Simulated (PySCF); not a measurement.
# Run report: CH3Br3Ti, geometry relaxation

CH3Br3Ti ([Ti(CH3)Br3]), SMILES [CH3][Ti]([Br])([Br])[Br], computed with PBE0-D3(BJ)/def2-SVP geometry optimisation, gas phase (PySCF 2.14.0).

The run did not end well.

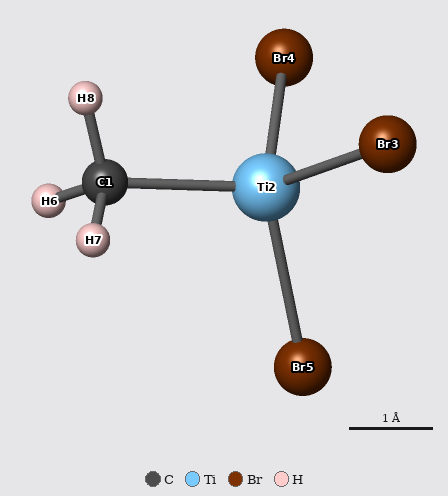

Figure 1. The input geometry (ball-and-stick view, seen at a tilt; atoms are numbered from 1 in the order of the input). Sticks mark near contacts.

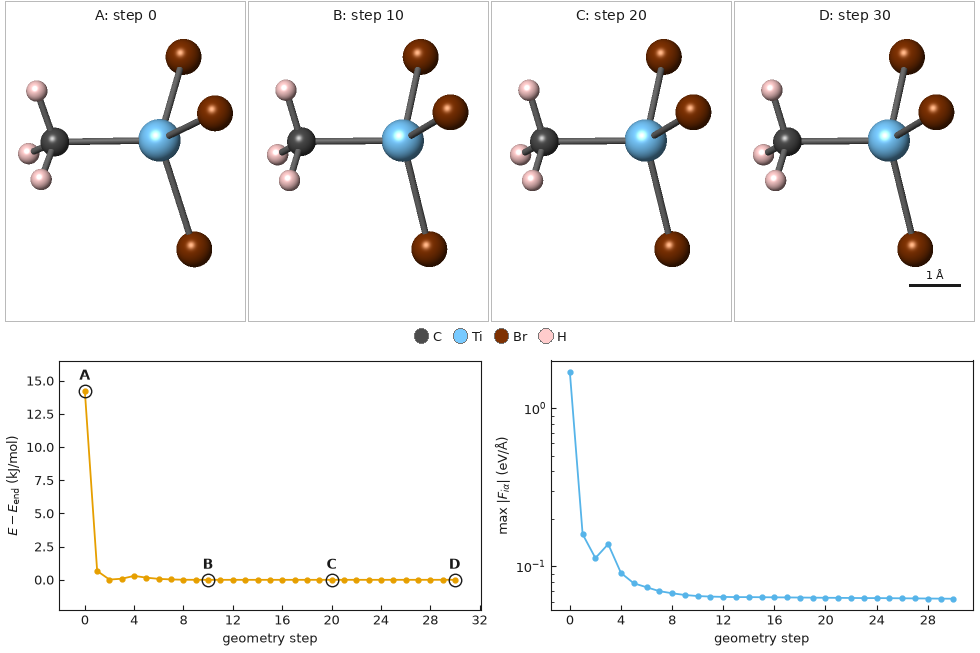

Figure 2. Frames of the relaxation (ball-and-stick view, seen on its broad side) above the curves, on which the letters mark them (steps are counted from 0).

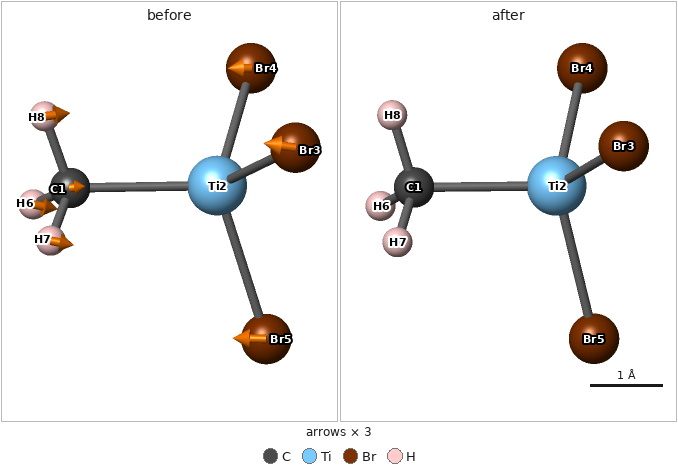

Figure 3. Before (left) and after (right) the relaxation, at one scale (ball-and-stick view, seen on its broad side). The orange arrows give the displacements, magnified 3 times. The relaxation stopped without meeting its thresholds, so the last structure isn't shown to be converged. After 30 geometry steps the energy has fallen by 14.2 kJ/mol. Largest force component: 1.7 eV/Å at the start, 0.062 eV/Å at the end. The atom that moves furthest after the best rigid fit is Br5 (0.16 Å). By element the largest moves are Br 0.16 Å, H 0.12 Å, C 0.07 Å, Ti 0.01 Å. Distances before and after: C1–Ti2 2.070 → 2.010 Å, Ti2–Br3 2.373 → 2.319 Å, C1–H6 1.067 → 1.103 Å, Ti2–Br4 2.352 → 2.320 Å. Among the angles that change: H7–C1–H8 106.2° → 111.8°, Br3–Ti2–Br5 109.8° → 114.7°, C1–Ti2–Br3 109.9° → 105.6°. (Atoms are counted from 1 in the order of the input.)

The input that produced these results follows, with the program's output.

**The input**
```
{"job": {"xc": "PBE0", "basis": "def2-SVP", "d3": "d3bj", "grid": 1, "maxiter": 30, "shake": 0.01, "kind": "geom"}, "charge": 0, "multiplicity": 1}
C      1.177060     0.033990    -0.096820
Ti    -0.884660    -0.048650     0.067920
Br    -1.863420     1.749930    -1.131350
Br    -1.431080     0.105940     2.350650
Br    -1.623500    -2.107750    -0.833720
H      1.640350    -0.761680     0.442240
H      1.482070    -0.004460    -1.156330
H      1.558320     1.013550     0.304940
```

The first line tells a small driver script what to run in PySCF; the rest is the geometry in Å.

Run as:
```bash
OMP_NUM_THREADS=1 python <driver script> task.json out
```

**What the program printed**
```
step   0  E = -8609.82784179  max force = 0.033120
step   1  E = -8609.83301478  max force = 0.003114
step   2  E = -8609.83326312  max force = 0.002197
step   3  E = -8609.83323762  max force = 0.002693
step   4  E = -8609.83315697  max force = 0.001769
step   5  E = -8609.83320812  max force = 0.001522
step   6  E = -8609.83324269  max force = 0.001436
step   7  E = -8609.83325841  max force = 0.001358
step   8  E = -8609.83326762  max force = 0.001316
step   9  E = -8609.83326959  max force = 0.001283
step  10  E = -8609.83326996  max force = 0.001263
step  11  E = -8609.83327000  max force = 0.001253
step  12  E = -8609.83326998  max force = 0.001248
step  13  E = -8609.83326996  max force = 0.001246
step  14  E = -8609.83326994  max force = 0.001244
step  15  E = -8609.83326992  max force = 0.001242
step  16  E = -8609.83326990  max force = 0.001240
step  17  E = -8609.83326987  max force = 0.001239
step  18  E = -8609.83326985  max force = 0.001237
step  19  E = -8609.83326982  max force = 0.001235
step  20  E = -8609.83326979  max force = 0.001233
step  21  E = -8609.83326975  max force = 0.001232
step  22  E = -8609.83326971  max force = 0.001230
step  23  E = -8609.83326967  max force = 0.001228
step  24  E = -8609.83326963  max force = 0.001226
step  25  E = -8609.83326958  max force = 0.001224
step  26  E = -8609.83326954  max force = 0.001223
step  27  E = -8609.83326949  max force = 0.001221
step  28  E = -8609.83326943  max force = 0.001219
step  29  E = -8609.83326938  max force = 0.001217
step  30  E = -8609.83326932  max force = 0.001215
optimisation not converged
```

**Trajectory as extended XYZ (Å, eV, eV/Å), 26 of the 31 frames kept, from step=0 to step=30**
```
8
Properties=species:S:1:pos:R:3:forces:R:3 step=0 energy=-234285.34897
C     1.1771    0.0340   -0.0968   -0.6165   1.7031  -0.4865
Ti   -0.8847   -0.0486    0.0679   -0.1094   0.0277  -0.1656
Br   -1.8634    1.7499   -1.1314    0.4049  -0.5098   0.4065
Br   -1.4311    0.1059    2.3506    0.2253  -0.0419  -0.4921
Br   -1.6235   -2.1077   -0.8337    0.3144   0.5357   0.2827
H     1.6403   -0.7617    0.4422    0.4237  -1.0640   0.6762
H     1.4821   -0.0045   -1.1563   -0.2019  -0.1297  -0.1053
H     1.5583    1.0135    0.3049   -0.4405  -0.5210  -0.1158
8
Properties=species:S:1:pos:R:3:forces:R:3 step=1 energy=-234285.48973
C     1.1116    0.0501   -0.1143    0.0493   0.0755   0.0452
Ti   -0.9041   -0.0550    0.0790    0.1601   0.0109  -0.0792
Br   -1.7443    1.7616   -1.1097   -0.0066  -0.0542   0.0429
Br   -1.3138    0.0996    2.3581    0.0624   0.0125  -0.0046
Br   -1.5041   -2.1161   -0.8168    0.0212   0.0323   0.0505
H     1.5816   -0.7825    0.4439   -0.1139   0.0906  -0.0954
H     1.3767    0.0026   -1.1847   -0.0794  -0.0934   0.0016
H     1.4517    1.0207    0.2919   -0.0931  -0.0742   0.0391
8
Properties=species:S:1:pos:R:3:forces:R:3 step=2 energy=-234285.49649
C     1.1020    0.0553   -0.1274    0.1130   0.0666  -0.0348
Ti   -0.8925   -0.0544    0.0834   -0.0348  -0.0054  -0.0102
Br   -1.7591    1.7497   -1.0965   -0.0313   0.0024   0.0121
Br   -1.2567    0.1095    2.3676    0.0422   0.0165   0.0347
Br   -1.4889   -2.1213   -0.7903   -0.0074  -0.0324   0.0233
H     1.5650   -0.7772    0.4283   -0.0266  -0.0038  -0.0226
H     1.3503   -0.0047   -1.2003   -0.0314  -0.0361  -0.0123
H     1.4350    1.0239    0.2826   -0.0236  -0.0077   0.0098
8
Properties=species:S:1:pos:R:3:forces:R:3 step=4 energy=-234285.49360
C     1.0900    0.0761   -0.2117   -0.0802  -0.0299  -0.0770
Ti   -0.8776   -0.0609    0.1338   -0.0892  -0.0355   0.0910
Br   -1.8750    1.7018   -0.9958    0.0146   0.0244   0.0029
Br   -1.0351    0.1559    2.4372   -0.0298  -0.0037   0.0309
Br   -1.4929   -2.1625   -0.6363   -0.0186  -0.0093   0.0145
H     1.5608   -0.7562    0.3298    0.0880  -0.0799   0.0478
H     1.2601   -0.0190   -1.2957    0.0408   0.0763  -0.0341
H     1.4248    1.0457    0.1862    0.0743   0.0575  -0.0759
8
Properties=species:S:1:pos:R:3:forces:R:3 step=5 energy=-234285.49499
C     1.0906    0.0764   -0.2145   -0.0682  -0.0460  -0.0448
Ti   -0.8784   -0.0619    0.1376   -0.0600  -0.0278   0.0783
Br   -1.8729    1.7024   -0.9926    0.0118   0.0167   0.0070
Br   -1.0413    0.1546    2.4411   -0.0209  -0.0031   0.0209
Br   -1.4964   -2.1633   -0.6315   -0.0150  -0.0023   0.0152
H     1.5657   -0.7562    0.3259    0.0624  -0.0437   0.0232
H     1.2591   -0.0175   -1.2992    0.0310   0.0681  -0.0254
H     1.4288    1.0466    0.1807    0.0589   0.0380  -0.0743
8
Properties=species:S:1:pos:R:3:forces:R:3 step=6 energy=-234285.49594
C     1.0911    0.0767   -0.2166   -0.0498  -0.0643  -0.0131
Ti   -0.8790   -0.0627    0.1410   -0.0378  -0.0211   0.0664
Br   -1.8692    1.7032   -0.9906    0.0071   0.0101   0.0102
Br   -1.0509    0.1529    2.4443   -0.0100  -0.0020   0.0116
Br   -1.4977   -2.1641   -0.6279   -0.0137   0.0028   0.0149
H     1.5702   -0.7563    0.3229    0.0366  -0.0069  -0.0013
H     1.2583   -0.0163   -1.3019    0.0225   0.0617  -0.0149
H     1.4324    1.0475    0.1763    0.0451   0.0198  -0.0739
8
Properties=species:S:1:pos:R:3:forces:R:3 step=7 energy=-234285.49636
C     1.0912    0.0768   -0.2181   -0.0413  -0.0694  -0.0010
Ti   -0.8789   -0.0631    0.1440   -0.0299  -0.0173   0.0577
Br   -1.8650    1.7042   -0.9889    0.0010   0.0074   0.0103
Br   -1.0605    0.1516    2.4469    0.0007  -0.0008   0.0070
Br   -1.4960   -2.1647   -0.6251   -0.0161   0.0030   0.0134
H     1.5730   -0.7560    0.3201    0.0285   0.0018  -0.0078
H     1.2563   -0.0157   -1.3040    0.0177   0.0575  -0.0097
H     1.4349    1.0477    0.1727    0.0394   0.0178  -0.0698
8
Properties=species:S:1:pos:R:3:forces:R:3 step=8 energy=-234285.49661
C     1.0914    0.0769   -0.2195   -0.0369  -0.0677   0.0084
Ti   -0.8788   -0.0635    0.1470   -0.0217  -0.0136   0.0484
Br   -1.8607    1.7051   -0.9874   -0.0050   0.0049   0.0106
Br   -1.0703    0.1503    2.4494    0.0115   0.0003   0.0028
Br   -1.4944   -2.1652   -0.6226   -0.0185   0.0033   0.0121
H     1.5759   -0.7555    0.3173    0.0242   0.0035  -0.0097
H     1.2543   -0.0151   -1.3058    0.0130   0.0525  -0.0076
H     1.4376    1.0479    0.1691    0.0335   0.0167  -0.0650
8
Properties=species:S:1:pos:R:3:forces:R:3 step=10 energy=-234285.49668
C     1.0915    0.0769   -0.2203   -0.0339  -0.0650   0.0143
Ti   -0.8787   -0.0637    0.1493   -0.0163  -0.0110   0.0413
Br   -1.8575    1.7058   -0.9863   -0.0095   0.0032   0.0106
Br   -1.0777    0.1494    2.4512    0.0195   0.0012   0.0003
Br   -1.4930   -2.1656   -0.6209   -0.0205   0.0033   0.0112
H     1.5781   -0.7552    0.3152    0.0218   0.0032  -0.0102
H     1.2527   -0.0146   -1.3070    0.0096   0.0487  -0.0063
H     1.4396    1.0480    0.1664    0.0293   0.0163  -0.0611
8
Properties=species:S:1:pos:R:3:forces:R:3 step=11 energy=-234285.49668
C     1.0915    0.0769   -0.2205   -0.0333  -0.0645   0.0154
Ti   -0.8787   -0.0638    0.1497   -0.0155  -0.0105   0.0401
Br   -1.8570    1.7059   -0.9861   -0.0102   0.0029   0.0106
Br   -1.0789    0.1492    2.4515    0.0209   0.0014  -0.0002
Br   -1.4927   -2.1656   -0.6206   -0.0208   0.0033   0.0111
H     1.5785   -0.7551    0.3149    0.0214   0.0031  -0.0102
H     1.2525   -0.0146   -1.3072    0.0091   0.0480  -0.0063
H     1.4400    1.0480    0.1660    0.0285   0.0163  -0.0604
8
Properties=species:S:1:pos:R:3:forces:R:3 step=12 energy=-234285.49668
C     1.0915    0.0769   -0.2206   -0.0331  -0.0642   0.0158
Ti   -0.8787   -0.0638    0.1498   -0.0151  -0.0104   0.0396
Br   -1.8567    1.7059   -0.9860   -0.0106   0.0028   0.0106
Br   -1.0795    0.1492    2.4517    0.0215   0.0015  -0.0003
Br   -1.4926   -2.1656   -0.6205   -0.0210   0.0033   0.0110
H     1.5786   -0.7551    0.3147    0.0212   0.0031  -0.0103
H     1.2523   -0.0145   -1.3073    0.0088   0.0477  -0.0062
H     1.4402    1.0480    0.1658    0.0282   0.0162  -0.0601
8
Properties=species:S:1:pos:R:3:forces:R:3 step=13 energy=-234285.49668
C     1.0916    0.0769   -0.2206   -0.0329  -0.0640   0.0161
Ti   -0.8787   -0.0638    0.1499   -0.0149  -0.0102   0.0393
Br   -1.8566    1.7059   -0.9860   -0.0108   0.0028   0.0106
Br   -1.0798    0.1491    2.4517    0.0218   0.0015  -0.0005
Br   -1.4926   -2.1656   -0.6204   -0.0210   0.0033   0.0109
H     1.5787   -0.7551    0.3146    0.0211   0.0031  -0.0103
H     1.2523   -0.0145   -1.3074    0.0087   0.0475  -0.0062
H     1.4402    1.0480    0.1656    0.0280   0.0162  -0.0599
8
Properties=species:S:1:pos:R:3:forces:R:3 step=14 energy=-234285.49668
C     1.0916    0.0769   -0.2206   -0.0329  -0.0640   0.0162
Ti   -0.8787   -0.0638    0.1500   -0.0147  -0.0102   0.0391
Br   -1.8565    1.7060   -0.9860   -0.0109   0.0027   0.0105
Br   -1.0800    0.1491    2.4518    0.0220   0.0015  -0.0005
Br   -1.4925   -2.1657   -0.6204   -0.0211   0.0032   0.0109
H     1.5788   -0.7551    0.3145    0.0210   0.0030  -0.0103
H     1.2522   -0.0145   -1.3074    0.0086   0.0474  -0.0061
H     1.4403    1.0480    0.1656    0.0279   0.0162  -0.0598
8
Properties=species:S:1:pos:R:3:forces:R:3 step=16 energy=-234285.49668
C     1.0916    0.0769   -0.2207   -0.0327  -0.0638   0.0165
Ti   -0.8787   -0.0638    0.1501   -0.0144  -0.0100   0.0387
Br   -1.8563    1.7060   -0.9859   -0.0112   0.0027   0.0105
Br   -1.0805    0.1491    2.4519    0.0225   0.0016  -0.0007
Br   -1.4924   -2.1657   -0.6203   -0.0212   0.0032   0.0108
H     1.5789   -0.7550    0.3144    0.0209   0.0030  -0.0103
H     1.2521   -0.0145   -1.3075    0.0084   0.0472  -0.0061
H     1.4404    1.0480    0.1654    0.0277   0.0161  -0.0596
8
Properties=species:S:1:pos:R:3:forces:R:3 step=17 energy=-234285.49667
C     1.0916    0.0769   -0.2207   -0.0326  -0.0637   0.0167
Ti   -0.8786   -0.0638    0.1502   -0.0143  -0.0100   0.0386
Br   -1.8562    1.7060   -0.9859   -0.0113   0.0026   0.0105
Br   -1.0807    0.1490    2.4519    0.0227   0.0016  -0.0008
Br   -1.4924   -2.1657   -0.6202   -0.0213   0.0032   0.0108
H     1.5790   -0.7550    0.3144    0.0208   0.0030  -0.0103
H     1.2521   -0.0144   -1.3075    0.0083   0.0471  -0.0060
H     1.4405    1.0480    0.1653    0.0275   0.0161  -0.0595
8
Properties=species:S:1:pos:R:3:forces:R:3 step=18 energy=-234285.49667
C     1.0916    0.0769   -0.2207   -0.0325  -0.0636   0.0168
Ti   -0.8786   -0.0638    0.1502   -0.0142  -0.0099   0.0384
Br   -1.8561    1.7060   -0.9858   -0.0114   0.0026   0.0105
Br   -1.0809    0.1490    2.4520    0.0229   0.0016  -0.0008
Br   -1.4924   -2.1657   -0.6202   -0.0213   0.0032   0.0108
H     1.5790   -0.7550    0.3143    0.0208   0.0030  -0.0103
H     1.2520   -0.0144   -1.3075    0.0082   0.0470  -0.0060
H     1.4405    1.0480    0.1653    0.0274   0.0161  -0.0594
8
Properties=species:S:1:pos:R:3:forces:R:3 step=19 energy=-234285.49667
C     1.0916    0.0769   -0.2207   -0.0324  -0.0635   0.0170
Ti   -0.8786   -0.0638    0.1503   -0.0140  -0.0098   0.0382
Br   -1.8560    1.7060   -0.9858   -0.0115   0.0025   0.0105
Br   -1.0811    0.1490    2.4520    0.0231   0.0017  -0.0009
Br   -1.4923   -2.1657   -0.6201   -0.0214   0.0032   0.0108
H     1.5791   -0.7550    0.3142    0.0207   0.0030  -0.0103
H     1.2520   -0.0144   -1.3076    0.0081   0.0469  -0.0060
H     1.4406    1.0480    0.1652    0.0273   0.0161  -0.0593
8
Properties=species:S:1:pos:R:3:forces:R:3 step=20 energy=-234285.49667
C     1.0916    0.0769   -0.2208   -0.0323  -0.0634   0.0171
Ti   -0.8786   -0.0639    0.1504   -0.0139  -0.0098   0.0380
Br   -1.8560    1.7061   -0.9858   -0.0116   0.0025   0.0105
Br   -1.0813    0.1490    2.4521    0.0233   0.0017  -0.0009
Br   -1.4923   -2.1657   -0.6201   -0.0214   0.0032   0.0108
H     1.5792   -0.7550    0.3142    0.0207   0.0029  -0.0103
H     1.2519   -0.0144   -1.3076    0.0081   0.0468  -0.0060
H     1.4406    1.0480    0.1651    0.0272   0.0161  -0.0592
8
Properties=species:S:1:pos:R:3:forces:R:3 step=22 energy=-234285.49667
C     1.0916    0.0769   -0.2208   -0.0321  -0.0632   0.0174
Ti   -0.8786   -0.0639    0.1505   -0.0136  -0.0096   0.0376
Br   -1.8558    1.7061   -0.9857   -0.0119   0.0024   0.0105
Br   -1.0817    0.1489    2.4522    0.0238   0.0017  -0.0010
Br   -1.4922   -2.1657   -0.6200   -0.0215   0.0032   0.0107
H     1.5793   -0.7550    0.3141    0.0206   0.0029  -0.0103
H     1.2518   -0.0144   -1.3077    0.0079   0.0465  -0.0059
H     1.4407    1.0480    0.1650    0.0270   0.0161  -0.0589
8
Properties=species:S:1:pos:R:3:forces:R:3 step=23 energy=-234285.49667
C     1.0916    0.0769   -0.2208   -0.0320  -0.0631   0.0176
Ti   -0.8786   -0.0639    0.1505   -0.0135  -0.0095   0.0374
Br   -1.8557    1.7061   -0.9857   -0.0120   0.0024   0.0105
Br   -1.0819    0.1489    2.4522    0.0240   0.0018  -0.0011
Br   -1.4922   -2.1657   -0.6200   -0.0216   0.0032   0.0107
H     1.5793   -0.7550    0.3140    0.0205   0.0029  -0.0104
H     1.2518   -0.0144   -1.3077    0.0078   0.0464  -0.0059
H     1.4408    1.0480    0.1649    0.0268   0.0160  -0.0588
8
Properties=species:S:1:pos:R:3:forces:R:3 step=24 energy=-234285.49667
C     1.0916    0.0769   -0.2208   -0.0319  -0.0631   0.0178
Ti   -0.8786   -0.0639    0.1506   -0.0134  -0.0095   0.0372
Br   -1.8556    1.7061   -0.9857   -0.0121   0.0023   0.0105
Br   -1.0821    0.1489    2.4523    0.0242   0.0018  -0.0011
Br   -1.4921   -2.1658   -0.6199   -0.0216   0.0032   0.0107
H     1.5794   -0.7550    0.3140    0.0204   0.0029  -0.0104
H     1.2517   -0.0144   -1.3077    0.0077   0.0463  -0.0059
H     1.4408    1.0480    0.1648    0.0267   0.0161  -0.0587
8
Properties=species:S:1:pos:R:3:forces:R:3 step=25 energy=-234285.49667
C     1.0916    0.0769   -0.2209   -0.0318  -0.0630   0.0179
Ti   -0.8786   -0.0639    0.1507   -0.0132  -0.0094   0.0370
Br   -1.8555    1.7061   -0.9856   -0.0123   0.0023   0.0105
Br   -1.0823    0.1488    2.4523    0.0244   0.0018  -0.0012
Br   -1.4921   -2.1658   -0.6199   -0.0217   0.0032   0.0106
H     1.5795   -0.7550    0.3139    0.0203   0.0029  -0.0104
H     1.2517   -0.0143   -1.3078    0.0076   0.0462  -0.0059
H     1.4409    1.0480    0.1648    0.0266   0.0160  -0.0586
8
Properties=species:S:1:pos:R:3:forces:R:3 step=26 energy=-234285.49667
C     1.0916    0.0769   -0.2209   -0.0317  -0.0629   0.0181
Ti   -0.8786   -0.0639    0.1507   -0.0131  -0.0093   0.0368
Br   -1.8554    1.7062   -0.9856   -0.0124   0.0023   0.0105
Br   -1.0825    0.1488    2.4524    0.0246   0.0018  -0.0013
Br   -1.4921   -2.1658   -0.6198   -0.0217   0.0032   0.0106
H     1.5795   -0.7549    0.3139    0.0203   0.0028  -0.0104
H     1.2516   -0.0143   -1.3078    0.0075   0.0461  -0.0059
H     1.4410    1.0480    0.1647    0.0265   0.0160  -0.0585
8
Properties=species:S:1:pos:R:3:forces:R:3 step=28 energy=-234285.49666
C     1.0916    0.0769   -0.2209   -0.0315  -0.0627   0.0184
Ti   -0.8786   -0.0639    0.1509   -0.0129  -0.0092   0.0364
Br   -1.8553    1.7062   -0.9855   -0.0126   0.0022   0.0105
Br   -1.0829    0.1488    2.4525    0.0251   0.0019  -0.0014
Br   -1.4920   -2.1658   -0.6197   -0.0219   0.0032   0.0106
H     1.5796   -0.7549    0.3137    0.0202   0.0028  -0.0104
H     1.2516   -0.0143   -1.3079    0.0074   0.0459  -0.0058
H     1.4411    1.0480    0.1645    0.0263   0.0160  -0.0583
8
Properties=species:S:1:pos:R:3:forces:R:3 step=29 energy=-234285.49666
C     1.0916    0.0769   -0.2210   -0.0314  -0.0626   0.0186
Ti   -0.8786   -0.0639    0.1509   -0.0127  -0.0091   0.0362
Br   -1.8552    1.7062   -0.9855   -0.0127   0.0022   0.0105
Br   -1.0831    0.1487    2.4525    0.0253   0.0019  -0.0015
Br   -1.4919   -2.1658   -0.6197   -0.0219   0.0032   0.0105
H     1.5797   -0.7549    0.3137    0.0201   0.0028  -0.0104
H     1.2515   -0.0143   -1.3079    0.0073   0.0458  -0.0058
H     1.4411    1.0480    0.1645    0.0261   0.0160  -0.0582
8
Properties=species:S:1:pos:R:3:forces:R:3 step=30 energy=-234285.49666
C     1.0916    0.0769   -0.2210   -0.0314  -0.0625   0.0187
Ti   -0.8786   -0.0639    0.1510   -0.0126  -0.0091   0.0360
Br   -1.8551    1.7062   -0.9855   -0.0129   0.0021   0.0105
Br   -1.0833    0.1487    2.4526    0.0255   0.0019  -0.0015
Br   -1.4919   -2.1658   -0.6196   -0.0220   0.0032   0.0105
H     1.5798   -0.7549    0.3136    0.0201   0.0027  -0.0104
H     1.2515   -0.0143   -1.3079    0.0072   0.0456  -0.0058
H     1.4412    1.0480    0.1644    0.0260   0.0160  -0.0580
```

**What the run reported**

```tsv
quantity	value
outcome	not converged
total energy	−8609.833269 hartree
dipole moment	1.57 D
point group	C3v
hardware	1 CPU thread, shared host
wall time	12 min
peak memory	0.83 GiB
```

The run did not converge. At least one of its steps failed, so the values that rest on that step are not results.

Hardware used: one thread of Arm Neoverse V1. The machine was shared with other jobs.
